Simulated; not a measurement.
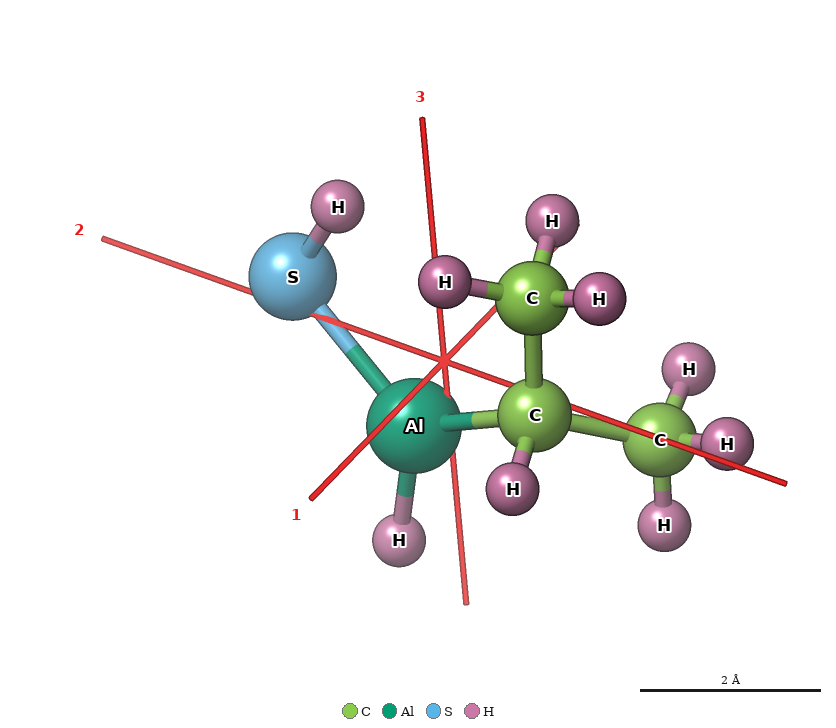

The three principal axes of inertia are drawn and numbered. Distant atoms are faded towards the background colour. The computed structure is the end point of a PBE0-D4/def2-TZVP optimisation. Masses are those of the most abundant isotopes; constants are for the rigid equilibrium geometry.

> Which line is the a axis (least moment of inertia), which b and which c?

a is line 2, b is line 3, c is line 1; the moments are 94.4, 320, 382 u Å².

> Classify the rotor and give the rotational constants (cm⁻¹).

An asymmetric top (C1): A = 0.179, B = 0.0527, C = 0.0442 cm⁻¹. Ray's parameter κ is −0.87, close to the prolate limit.

Run time: the PBE0-D4/def2-TZVP relaxation behind this (14 atoms in its input) took 32 s of wall time on 4 threads of Arm Neoverse V1. The host was shared with other jobs. The program was a development build.
